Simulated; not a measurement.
**C2H3AlF2 (charge −1): geometry relaxation**

- system: C2H3AlF2, charge −1, multiplicity 2
- method: r2SCAN/def2-SVP, UKS

The geometry comes from this level: PBE0-D4/def2-TZVP. Figures and captions count atoms from 1; the log counts them from 0 in places.

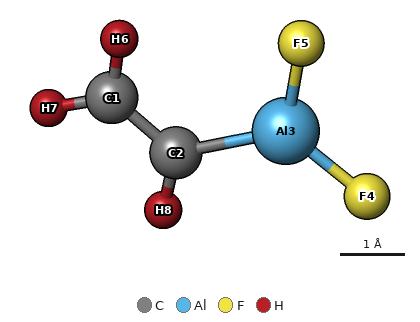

The structure as given in the input (ball-and-stick view, seen at a tilt; atoms are numbered from 1 in the order of the input). Sticks mark near contacts. Bond lengths as drawn: Al–C 1.92 Å, Al–F 1.64 Å, C–C 1.33 Å and C–H 1.09 Å.

### Input file
```yaml
basis:
  gaussian:
    orbitals: def2-SVP
crystal:
  periodic: [false, false, false]
  atoms:
    - {symbol: C, position_ang: [0.445300, 0.001300, 1.323800]}
    - {symbol: C, position_ang: [-0.228200, -0.569400, 0.322600]}
    - {symbol: Al, position_ang: [-0.280600, 0.251400, -1.407900]}
    - {symbol: F, position_ang: [-1.090500, -0.401900, -2.677800]}
    - {symbol: F, position_ang: [0.509600, 1.669800, -1.660300]}
    - {symbol: H, position_ang: [0.981300, 0.938700, 1.198400]}
    - {symbol: H, position_ang: [0.494600, -0.438800, 2.317600]}
    - {symbol: H, position_ang: [-0.739400, -1.508200, 0.528100]}
hamiltonian:
  xc: r2scan
total_charge: -1
relax: {}
magnetization:
  spin_polarized: true
  initial_magnetization: 1
```

Machine: 1 thread of Arm Neoverse V1, 24 GiB of memory available, shared host.

Launch command:
```bash
dft run molecule.yaml --threads 1 --pin off --max-ram 3480MiB --events-out events.jsonl --progress --plain --runs-dir runs
```

### What the program printed
```
The last accepted step is kept in runs//last_step.txt (removed where the run ends without a failure and the disk answers)
Functional definition: r2SCAN
  name "r2SCAN"
  parameter k0 = 0.174
  parameter k1 = 0.065
  parameter a1 = 4.9479
  exchange = r2scan_x(k0 = k0, k1 = k1, a1 = a1)
  correlation = r2scan_c
979 factors; their error is unknown
mean field evaluation 1: about -14135.3530 eV, gradient 3.7e1 eV
mean field evaluation 2: about -14077.4386 eV, gradient 9.1e1 eV
mean field evaluation 4: about -14143.6346 eV, gradient 1.1e1 eV
mean field evaluation 8: about -14144.1389 eV, gradient 2.6e-1 eV
mean field evaluation 16: about -14144.0892 eV, gradient 2.1e-3 eV
mean field evaluation 32: about -14144.0764 eV, gradient 8.3e-1 eV
mean field -14144.08922592 eV, -519.7856918446 hartree, gradient 2.6e-5 eV, S^2 0.765370; 3 other end points of the search recorded, 0 dependent functions left out
the calculation of the forces begins
reference -14144.08923994 eV, -519.7856923598 hartree; 24, 23 occupied and 65, 66 virtual orbitals, 979 factors
relax step   1: F+E_penalty+E_count = -14144.08922592 eV  Δ(F+E_penalty+E_count) = +0.000e0 eV  max|allowed force component| = 3.015e0 eV/Å  Δτ_max = 0.0000 Å  (81 SCF iters, accepted)
these checks for a lower state are left out or cut short: starts, cluster_reference, orbital_swaps, neighbouring_geometries, increment
979 factors; their error is unknown
mean field -14144.31973069 eV, -519.7941627387 hartree, gradient 1.8e-5 eV, S^2 0.766052; 0 other end points of the search recorded, 0 dependent functions left out
[... from here on the field's lines of each further geometry are left out, up to the last ...]
relax step   2: F+E_penalty+E_count = -14144.31973069 eV  Δ(F+E_penalty+E_count) = -2.305e-1 eV  max|allowed force component| = 1.621e0 eV/Å  Δτ_max = 0.1139 Å  (39 SCF iters, accepted)
relax step   3: F+E_penalty+E_count = -14144.41136440 eV  Δ(F+E_penalty+E_count) = -9.163e-2 eV  max|allowed force component| = 2.633e-1 eV/Å  Δτ_max = 0.1807 Å  (40 SCF iters, accepted)
relax step   4: F+E_penalty+E_count = -14144.43381122 eV  Δ(F+E_penalty+E_count) = -2.245e-2 eV  max|allowed force component| = 4.533e-1 eV/Å  Δτ_max = 0.0601 Å  (37 SCF iters, accepted)
relax step   5: F+E_penalty+E_count = -14144.67789449 eV  Δ(F+E_penalty+E_count) = -2.441e-1 eV  max|allowed force component| = 1.633e0 eV/Å  Δτ_max = 0.1989 Å  (44 SCF iters, accepted)
relax step   6: F+E_penalty+E_count = -14144.88886111 eV  Δ(F+E_penalty+E_count) = -2.110e-1 eV  max|allowed force component| = 1.151e0 eV/Å  Δτ_max = 0.1947 Å  (46 SCF iters, accepted)
relax step   7: F+E_penalty+E_count = -14144.94251818 eV  Δ(F+E_penalty+E_count) = -5.366e-2 eV  max|allowed force component| = 5.802e-1 eV/Å  Δτ_max = 0.1955 Å  (47 SCF iters, accepted)
relax step   8: F+E_penalty+E_count = -14144.95632984 eV  Δ(F+E_penalty+E_count) = -1.381e-2 eV  max|allowed force component| = 3.353e-1 eV/Å  Δτ_max = 0.0618 Å  (39 SCF iters, accepted)
relax step   9: F+E_penalty+E_count = -14144.96452827 eV  Δ(F+E_penalty+E_count) = -8.198e-3 eV  max|allowed force component| = 1.553e-1 eV/Å  Δτ_max = 0.0572 Å  (42 SCF iters, accepted)
relax step  10: F+E_penalty+E_count = -14144.96780167 eV  Δ(F+E_penalty+E_count) = -3.273e-3 eV  max|allowed force component| = 1.193e-1 eV/Å  Δτ_max = 0.0397 Å  (43 SCF iters, accepted)
relax step  11: F+E_penalty+E_count = -14144.97045377 eV  Δ(F+E_penalty+E_count) = -2.652e-3 eV  max|allowed force component| = 6.183e-2 eV/Å  Δτ_max = 0.0670 Å  (42 SCF iters, accepted)
relax step  12: F+E_penalty+E_count = -14144.97203575 eV  Δ(F+E_penalty+E_count) = -1.582e-3 eV  max|allowed force component| = 8.849e-2 eV/Å  Δτ_max = 0.0588 Å  (41 SCF iters, accepted)
relax step  13: F+E_penalty+E_count = -14144.97323061 eV  Δ(F+E_penalty+E_count) = -1.195e-3 eV  max|allowed force component| = 7.110e-2 eV/Å  Δτ_max = 0.0304 Å  (39 SCF iters, accepted)
relax step  14: F+E_penalty+E_count = -14144.97352594 eV  Δ(F+E_penalty+E_count) = -2.953e-4 eV  max|allowed force component| = 1.015e-1 eV/Å  Δτ_max = 0.0277 Å  (39 SCF iters, accepted)
relax step  15: F+E_penalty+E_count = -14144.97324617 eV  Δ(F+E_penalty+E_count) = +2.798e-4 eV  max|allowed force component| = 4.144e-2 eV/Å  Δτ_max = 0.0184 Å  (41 SCF iters, rejected (line search))
relax step  16: F+E_penalty+E_count = -14144.97375861 eV  Δ(F+E_penalty+E_count) = -2.327e-4 eV  max|allowed force component| = 3.980e-2 eV/Å  Δτ_max = 0.0092 Å  (42 SCF iters, accepted)
relax step  17: F+E_penalty+E_count = -14144.97379163 eV  Δ(F+E_penalty+E_count) = -3.302e-5 eV  max|allowed force component| = 4.504e-2 eV/Å  Δτ_max = 0.0062 Å  (35 SCF iters, accepted)
the calculation of the forces begins
reference -14144.97389941 eV, -519.8182029957 hartree; 24, 23 occupied and 65, 66 virtual orbitals, 979 factors
relax step  18: F+E_penalty+E_count = -14144.97388307 eV  Δ(F+E_penalty+E_count) = -9.144e-5 eV  max|allowed force component| = 7.923e-3 eV/Å  Δτ_max = 0.0029 Å  (33 SCF iters, accepted)
979 factors; their error is unknown
mean field evaluation 160: about -14083.8210 eV, gradient 8.8e1 eV
```

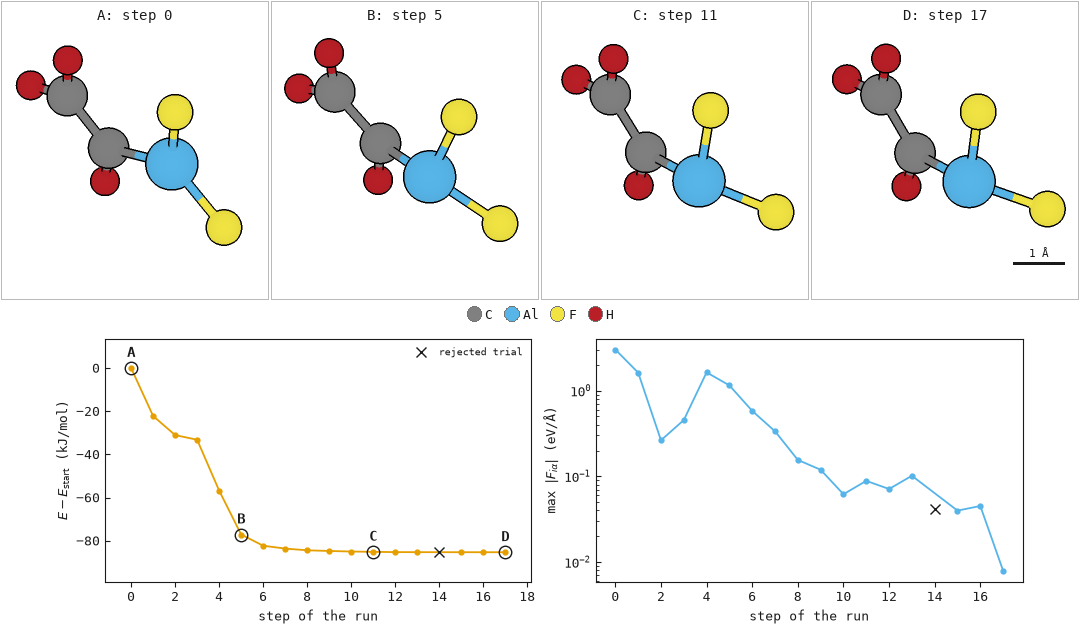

Frames of the relaxation (ball-and-stick view, seen at a tilt) above the curves, on which the letters mark them (the first geometry is step 0 here and step 1 in the log).

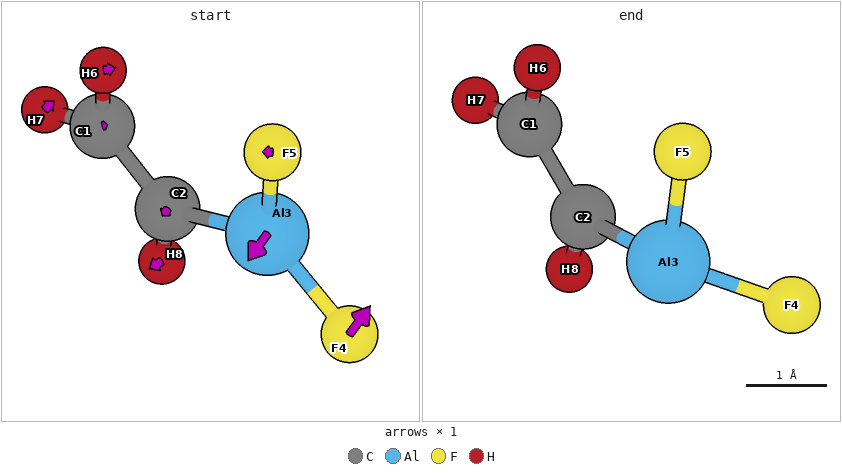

Before (left) and after (right) the relaxation, at one scale (ball-and-stick view, seen at a tilt). The pink arrows give the displacements, at true length. F4 moves most after the best rigid fit: 0.50 Å. By element the largest moves are F 0.50 Å, Al 0.50 Å, H 0.20 Å, C 0.13 Å. Among the contacts that change: C2–Al3 1.916 → 2.004 Å, Al3–F4 1.642 → 1.717 Å, C1–H7 1.088 → 1.105 Å, C1–C2 1.335 → 1.350 Å. Among the angles that change: C2–Al3–F5 119.7° → 106.6°, C2–Al3–F4 122.8° → 111.8°, F4–Al3–F5 117.5° → 108.3°. After 17 geometry steps the energy has fallen by 85.4 kJ/mol. Largest force component: 3 eV/Å at the start, 0.0079 eV/Å at the end. The line search rejected the trial step at point 14 (counted from 0) and went back. (Atoms are counted from 1 in the order of the input.)

```
mean field -14144.97388307 eV, -519.8182023951 hartree, gradient 1.2e-5 eV, S^2 0.753359; 1 other end points of the search recorded, 0 dependent functions left out
the calculation of the forces begins
reference -14144.97389941 eV, -519.8182029957 hartree; 24, 23 occupied and 65, 66 virtual orbitals, 979 factors
Total energy: -14144.97389941 eV, -519.8182029957 hartree
Atom 0 at     0.370708     0.039379     1.307982 Å, force     0.003015    -0.007923     0.000461 eV/Å
Atom 1 at    -0.130464    -0.657182     0.265347 Å, force    -0.001877     0.001831    -0.003571 eV/Å
Atom 2 at     0.068432    -0.023340    -1.625573 Å, force    -0.003058     0.001229    -0.000882 eV/Å
Atom 3 at    -1.418022    -0.098796    -2.481786 Å, force     0.001528    -0.000118     0.000109 eV/Å
Atom 4 at     0.563052     1.620011    -1.544415 Å, force     0.000469    -0.000048    -0.000875 eV/Å
Atom 5 at     0.824108     1.029545     1.148888 Å, force    -0.000574     0.000659     0.000428 eV/Å
Atom 6 at     0.370108    -0.319815     2.353048 Å, force    -0.002012     0.003012     0.002095 eV/Å
Atom 7 at    -0.555822    -1.646903     0.521008 Å, force     0.002509     0.001358     0.002236 eV/Å
Dipole moment:    -0.054881    -0.030935     0.415818 e Å
```

### Trajectory as extended XYZ (Å, eV, eV/Å), 18 frames, from step=1 to step=18
```
8
Properties=species:S:1:pos:R:3:forces:R:3 step=1 energy=-14144.08923
C     0.4453    0.0013    1.3238    1.3174   0.9095   2.3555
C    -0.2282   -0.5694    0.3226   -1.1725  -0.3279  -3.0153
Al   -0.2806    0.2514   -1.4079   -0.1366  -1.3892   2.2289
F    -1.0905   -0.4019   -2.6778   -0.8171  -0.4795  -1.6230
F     0.5096    1.6698   -1.6603    0.7426   1.4854  -0.5288
H     0.9813    0.9387    1.1984    0.2250   0.3565   0.0172
H     0.4946   -0.4388    2.3176    0.0854  -0.1329   0.5194
H    -0.7394   -1.5082    0.5281   -0.2443  -0.4218   0.0461
8
Properties=species:S:1:pos:R:3:forces:R:3 step=2 energy=-14144.31973
C     0.4650    0.0036    1.3812    0.3575   0.1559   0.8121
C    -0.2139   -0.5378    0.3060   -0.2632   0.1900  -1.1756
Al   -0.2967    0.2386   -1.4341    0.0411  -0.7874   1.6207
F    -1.1196   -0.4252   -2.7220   -0.4268  -0.2238  -0.8949
F     0.4867    1.6768   -1.7454    0.3457   0.8043  -0.4587
H     1.0204    0.9465    1.3051    0.0195   0.0434  -0.0211
H     0.4905   -0.4732    2.3716   -0.0071  -0.0424   0.0575
H    -0.7403   -1.4864    0.4822   -0.0667  -0.1401   0.0601
8
Properties=species:S:1:pos:R:3:forces:R:3 step=3 energy=-14144.41136
C     0.4807   -0.0064    1.4493   -0.0969  -0.0932  -0.1178
C    -0.1814   -0.4791    0.2915    0.1337   0.1320   0.2633
Al   -0.2944    0.2413   -1.4429    0.1952   0.0916   0.2567
F    -1.1521   -0.4699   -2.7289    0.0119   0.0732  -0.0477
F     0.4480    1.7054   -1.9196   -0.1608  -0.1846  -0.0993
H     1.0582    0.9347    1.4480   -0.1110  -0.1729  -0.0129
H     0.4578   -0.5479    2.4149   -0.0178   0.0860  -0.2398
H    -0.7247   -1.4353    0.4323    0.0456   0.0679  -0.0024
8
Properties=species:S:1:pos:R:3:forces:R:3 step=4 energy=-14144.43381
C     0.4789   -0.0091    1.4622   -0.1149  -0.0902  -0.1646
C    -0.1655   -0.4668    0.2932   -0.0920   0.2042   0.3821
Al   -0.2598    0.2323   -1.4436    0.4533  -0.1048  -0.2266
F    -1.1666   -0.4617   -2.7113   -0.0705   0.1238   0.0999
F     0.4216    1.7073   -1.9736   -0.2066  -0.0995   0.0391
H     1.0607    0.9249    1.4796   -0.0571  -0.0652  -0.0001
H     0.4374   -0.5639    2.4142    0.0415   0.0130  -0.1079
H    -0.7146   -1.4202    0.4238    0.0463   0.0187  -0.0220
8
Properties=species:S:1:pos:R:3:forces:R:3 step=5 energy=-14144.67789
C     0.4515    0.0052    1.4701   -0.5281  -0.5076  -1.0087
C    -0.1701   -0.4548    0.2965    0.0820   0.5541   1.6332
Al   -0.0940    0.1362   -1.4969    0.5820   0.0179  -1.4517
F    -1.2377   -0.4147   -2.6715    0.0669   0.2181   0.5233
F     0.3710    1.7269   -1.9702   -0.2625  -0.2303   0.2873
H     1.0507    0.9263    1.4884   -0.0661   0.0114  -0.0232
H     0.4321   -0.5692    2.4093    0.0604  -0.0058  -0.0171
H    -0.7115   -1.4129    0.4188    0.0654  -0.0578   0.0570
8
Properties=species:S:1:pos:R:3:forces:R:3 step=6 energy=-14144.88886
C     0.4288    0.0096    1.4445   -0.4848  -0.4392  -0.9427
C    -0.1930   -0.4370    0.2975    0.5546   0.2094   1.1509
Al    0.0601    0.0511   -1.5801   -0.3038   0.4562  -0.8572
F    -1.2900   -0.3679   -2.5903    0.3233   0.0074   0.3663
F     0.3390    1.7264   -1.9014    0.0410  -0.2861   0.1697
H     1.0217    0.9338    1.4613    0.0042   0.0725  -0.0469
H     0.4274   -0.5617    2.3859   -0.0705   0.0377   0.0823
H    -0.7019   -1.4116    0.4271   -0.0640  -0.0581   0.0776
8
Properties=species:S:1:pos:R:3:forces:R:3 step=7 energy=-14144.94252
C     0.4431   -0.0042    1.3662   -0.2182   0.0910   0.5802
C    -0.1469   -0.5332    0.2803    0.1152  -0.2029  -0.4779
Al    0.1094    0.0198   -1.6476   -0.3296   0.3623   0.1256
F    -1.3401   -0.3001   -2.5292    0.2008  -0.0072   0.0799
F     0.3762    1.7274   -1.7095    0.0437  -0.2945  -0.0125
H     0.9848    0.9494    1.3229    0.1647   0.0537  -0.0797
H     0.3500   -0.4359    2.3880    0.0720   0.0792  -0.2287
H    -0.6844   -1.4802    0.4734   -0.0486  -0.0817   0.0132
8
Properties=species:S:1:pos:R:3:forces:R:3 step=8 energy=-14144.95633
C     0.3908    0.0285    1.3616    0.3353  -0.1827   0.2288
C    -0.1341   -0.5648    0.2702   -0.0855   0.0238  -0.1360
Al    0.0937    0.0265   -1.6339    0.0630   0.0746   0.1042
F    -1.3432   -0.2805   -2.5136   -0.0760  -0.0143  -0.0573
F     0.3995    1.7168   -1.6725    0.0191  -0.0537  -0.0005
H     1.0023    0.9425    1.2782   -0.1631   0.0372   0.0023
H     0.3465   -0.4106    2.3817   -0.0569   0.1453  -0.1600
H    -0.6634   -1.5155    0.4728   -0.0359  -0.0301   0.0185
8
Properties=species:S:1:pos:R:3:forces:R:3 step=9 energy=-14144.96453
C     0.4144    0.0120    1.3558    0.0005   0.0989   0.0686
C    -0.1323   -0.5763    0.2686   -0.0293   0.0492   0.0641
Al    0.0795    0.0256   -1.6228    0.1553  -0.0575  -0.0165
F    -1.3555   -0.2574   -2.5095   -0.1322  -0.0006  -0.0609
F     0.4338    1.7011   -1.6757    0.0048   0.0559   0.0262
H     0.9544    0.9734    1.2746   -0.0546  -0.1456  -0.0110
H     0.3532   -0.4047    2.3800    0.0244   0.0358  -0.0799
H    -0.6553   -1.5308    0.4734    0.0311  -0.0362   0.0094
8
Properties=species:S:1:pos:R:3:forces:R:3 step=10 energy=-14144.96780
C     0.4066    0.0173    1.3457    0.0450   0.1193   0.1079
C    -0.1425   -0.5858    0.2710    0.0064  -0.0183  -0.1041
Al    0.0842    0.0176   -1.6254    0.0247  -0.0481   0.0375
F    -1.3602   -0.2406   -2.5117   -0.0504   0.0135  -0.0373
F     0.4473    1.6930   -1.6394    0.0141   0.0408   0.0031
H     0.9414    0.9781    1.2477   -0.0446  -0.0884  -0.0142
H     0.3629   -0.3891    2.3728    0.0043   0.0114  -0.0154
H    -0.6477   -1.5475    0.4838    0.0006  -0.0301   0.0225
8
Properties=species:S:1:pos:R:3:forces:R:3 step=11 energy=-14144.97045
C     0.3946    0.0259    1.3296    0.0357   0.0569   0.0080
C    -0.1440   -0.6139    0.2694    0.0415   0.0091  -0.0618
Al    0.0821    0.0049   -1.6265   -0.0495   0.0049   0.0396
F    -1.3769   -0.2015   -2.5114    0.0445   0.0377   0.0147
F     0.4815    1.6762   -1.5841   -0.0135  -0.0459  -0.0164
H     0.9128    0.9914    1.2021   -0.0529  -0.0582  -0.0113
H     0.3686   -0.3563    2.3659   -0.0095  -0.0088   0.0047
H    -0.6266   -1.5839    0.4996    0.0038   0.0042   0.0224
8
Properties=species:S:1:pos:R:3:forces:R:3 step=12 energy=-14144.97204
C     0.3831    0.0333    1.3159    0.0219   0.0276  -0.0661
C    -0.1429   -0.6379    0.2674    0.0369  -0.0013   0.0209
Al    0.0774   -0.0082   -1.6244   -0.0821   0.0285   0.0025
F    -1.3941   -0.1563   -2.5049    0.0885   0.0373   0.0413
F     0.5194    1.6527   -1.5458   -0.0240  -0.0659  -0.0238
H     0.8737    1.0095    1.1649   -0.0474  -0.0570   0.0000
H     0.3755   -0.3325    2.3579   -0.0165  -0.0137   0.0186
H    -0.5999   -1.6177    0.5135    0.0228   0.0444   0.0066
8
Properties=species:S:1:pos:R:3:forces:R:3 step=13 energy=-14144.97323
C     0.3779    0.0358    1.3123    0.0019   0.0132  -0.0711
C    -0.1386   -0.6476    0.2667    0.0165  -0.0180   0.0629
Al    0.0724   -0.0149   -1.6229   -0.0498   0.0191  -0.0250
F    -1.4039   -0.1285   -2.4978    0.0586   0.0191   0.0333
F     0.5394    1.6382   -1.5438   -0.0155  -0.0410  -0.0085
H     0.8505    1.0190    1.1546   -0.0294  -0.0421   0.0116
H     0.3747   -0.3260    2.3561   -0.0063  -0.0056   0.0064
H    -0.5801   -1.6332    0.5193    0.0241   0.0554  -0.0095
8
Properties=species:S:1:pos:R:3:forces:R:3 step=14 energy=-14144.97353
C     0.3745    0.0377    1.3092   -0.0551  -0.0696  -0.0427
C    -0.1314   -0.6551    0.2651    0.0488   0.1015   0.0328
Al    0.0703   -0.0228   -1.6250   -0.0291   0.0233  -0.0175
F    -1.4143   -0.1056   -2.4861    0.0251  -0.0014   0.0127
F     0.5557    1.6239   -1.5443    0.0020  -0.0139  -0.0032
H     0.8279    1.0256    1.1509    0.0409   0.0588  -0.0060
H     0.3717   -0.3218    2.3539   -0.0037  -0.0031   0.0060
H    -0.5622   -1.6390    0.5208   -0.0290  -0.0958   0.0179
8
Properties=species:S:1:pos:R:3:forces:R:3 step=15 energy=-14144.97325 accepted=F
C     0.3714    0.0394    1.3106   -0.0037  -0.0199   0.0414
C    -0.1277   -0.6556    0.2660    0.0009   0.0193  -0.0335
Al    0.0635   -0.0196   -1.6249    0.0402  -0.0338  -0.0281
F    -1.4224   -0.1013   -2.4813   -0.0037   0.0101   0.0151
F     0.5657    1.6220   -1.5596   -0.0183  -0.0017   0.0152
H     0.8314    1.0282    1.1604   -0.0282  -0.0023  -0.0187
H     0.3595   -0.3220    2.3548    0.0259  -0.0017   0.0050
H    -0.5493   -1.6482    0.5186   -0.0133   0.0299   0.0036
8
Properties=species:S:1:pos:R:3:forces:R:3 step=16 energy=-14144.97376
C     0.3721    0.0385    1.3086   -0.0119  -0.0173  -0.0232
C    -0.1301   -0.6576    0.2657    0.0128   0.0255  -0.0118
Al    0.0699   -0.0229   -1.6288   -0.0162  -0.0049   0.0398
F    -1.4169   -0.0990   -2.4843    0.0034  -0.0043  -0.0002
F     0.5592    1.6219   -1.5453    0.0057  -0.0027  -0.0004
H     0.8264    1.0280    1.1500    0.0071   0.0097  -0.0012
H     0.3689   -0.3206    2.3535   -0.0004   0.0026   0.0083
H    -0.5573   -1.6454    0.5252   -0.0004  -0.0086  -0.0113
8
Properties=species:S:1:pos:R:3:forces:R:3 step=17 energy=-14144.97379
C     0.3719    0.0389    1.3083    0.0018   0.0040   0.0269
C    -0.1299   -0.6576    0.2666   -0.0160  -0.0062  -0.0450
Al    0.0663   -0.0222   -1.6241    0.0137  -0.0090  -0.0135
F    -1.4182   -0.0994   -2.4840    0.0034   0.0043   0.0118
F     0.5630    1.6207   -1.5445   -0.0074  -0.0013   0.0022
H     0.8262    1.0284    1.1484   -0.0029   0.0044   0.0010
H     0.3681   -0.3180    2.3540    0.0085  -0.0024   0.0037
H    -0.5553   -1.6479    0.5198   -0.0012   0.0062   0.0128
8
Properties=species:S:1:pos:R:3:forces:R:3 step=18 energy=-14144.97388
C     0.3707    0.0394    1.3080    0.0030  -0.0079   0.0005
C    -0.1305   -0.6572    0.2653   -0.0019   0.0018  -0.0036
Al    0.0684   -0.0233   -1.6256   -0.0031   0.0012  -0.0009
F    -1.4180   -0.0988   -2.4818    0.0015  -0.0001   0.0001
F     0.5631    1.6200   -1.5444    0.0005   0.0000  -0.0009
H     0.8241    1.0295    1.1489   -0.0006   0.0007   0.0004
H     0.3701   -0.3198    2.3530   -0.0020   0.0030   0.0021
H    -0.5558   -1.6469    0.5210    0.0025   0.0014   0.0022
```

### Key numbers

| quantity | value |
| --- | --- |
| outcome | converged |
| total energy | −519.818203 hartree |
| basis functions | 89 |
| largest force | 0.008 eV/Å |
| ⟨S²⟩ | 0.753 |
| SCF solution under orbital rotations | stable |
| wall time | 4.2 min |
| peak memory | 0.2 GiB |
